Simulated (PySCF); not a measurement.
Run report: He, atomic calculation

He, configuration 1s2, multiplicity 1. Computed at this level: unrestricted HF, aug-cc-pVDZ-DK, spin-free X2C-1e, Gaussian nucleus (PySCF).

## The input
```python
from pyscf import gto, scf, dft, mp, cc
import basis_set_exchange as bse
mol = gto.M(atom="He 0 0 0", charge=0, spin=0, symmetry="D2h",
            basis=gto.basis.parse(bse.get_basis("aug-cc-pVDZ-DK", elements=["He"], fmt="nwchem", header=False)),
            nucmod="G")
mf = scf.UHF(mol).sfx2c1e()
mf.irrep_nelec = {'Ag': (1, 1)}
mf.kernel()
```

The script is an equivalent of what the driver set up; the driver computed the properties (radii, ⟨L²⟩, response) afterwards. It also set what the script leaves out: max_cycle = 50, level_shift = 2.0, guess = atom. It held the occupations shell by shell, which the script's counts by irreducible representation don't always enforce.

Hardware: 1 thread of Arm Neoverse N1, 77 GiB of memory available, shared host.

Launched within a batch (the task file carries these settings):
```bash
OMP_NUM_THREADS=1 python <driver script> TASK.json OUT
```

## The program's output (extracts)
```
damping factor = 0
level_shift factor = 2.0
DIIS = <class 'pyscf.scf.diis.CDIIS'>
diis_start_cycle = 1
diis_space = 10
diis_damp = 0
SCF conv_tol = 1e-09
SCF conv_tol_grad = None
number electrons alpha = 1  beta = 1
irrep_nelec {'Ag': (1, 1), 'B1u': (0, 0), 'B2u': (0, 0), 'B3u': (0, 0)}
alpha HOMO (Ag) = -0.917184161391412  LUMO (Ag) = 2.17435816304399
  HOMO = -0.917184161391  LUMO = 2.17435816304  gap/eV = 84.12515
cycle= 1 E= -2.8557969707312  delta_E= -2.62e-08  |g|= 0.000137  |ddm|= 0.000354
alpha HOMO (Ag) = -0.917158092132377  LUMO (Ag) = 2.17435916730957
  HOMO = -0.917158092132  LUMO = 2.17435916731  gap/eV = 84.12447
cycle= 2 E= -2.85579697670587  delta_E= -5.97e-09  |g|= 6.52e-05  |ddm|= 0.000169
alpha HOMO (Ag) = -0.917134194691378  LUMO (Ag) = 2.1743600913805
  HOMO = -0.917134194691  LUMO = 2.17436009138  gap/eV = 84.12384
cycle= 3 E= -2.85579697813754  delta_E= -1.43e-09  |g|= 2.83e-05  |ddm|= 8.77e-05
alpha HOMO (Ag) = -0.917133957777218  LUMO (Ag) = 2.17436011059206
  HOMO = -0.917133957777  LUMO = 2.17436011059  gap/eV = 84.12384
cycle= 4 E= -2.85579697840702  delta_E= -2.69e-10  |g|= 1.23e-05  |ddm|= 3.76e-05
converged SCF energy = -2.85579697840702  <S^2> = -4.4408921e-16  2S+1 = 1
```

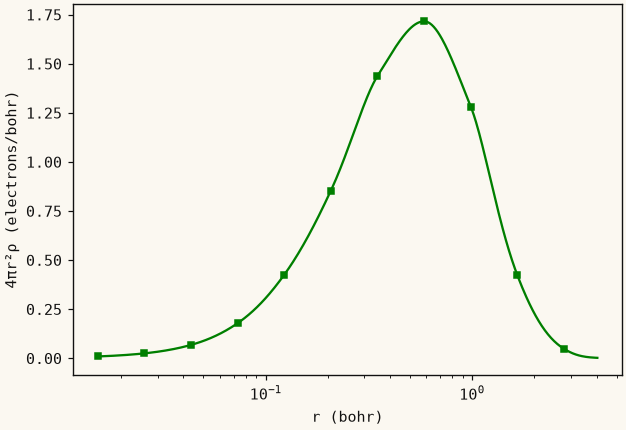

Figure 1. Spherically averaged radial density 4πr²ρ of the mean field; markers are the stored points, which are sparse, and the line is a monotone interpolation between them. The largest stored value is 1.72 electrons/bohr at r = 0.59 bohr. Root-mean-square radii of the shells: 1s 1.09 bohr.

## Key numbers

| quantity | value |
| --- | --- |
| outcome | converged |
| total energy | −2.855797 hartree |
| SCF iterations | 4 |

## Notes

Limits: level shift left on, which raises the virtual orbital energies.

Run time: the PySCF run behind this took 0.08 s of wall time on one thread of Arm Neoverse N1. The machine was shared, so the time is rough.
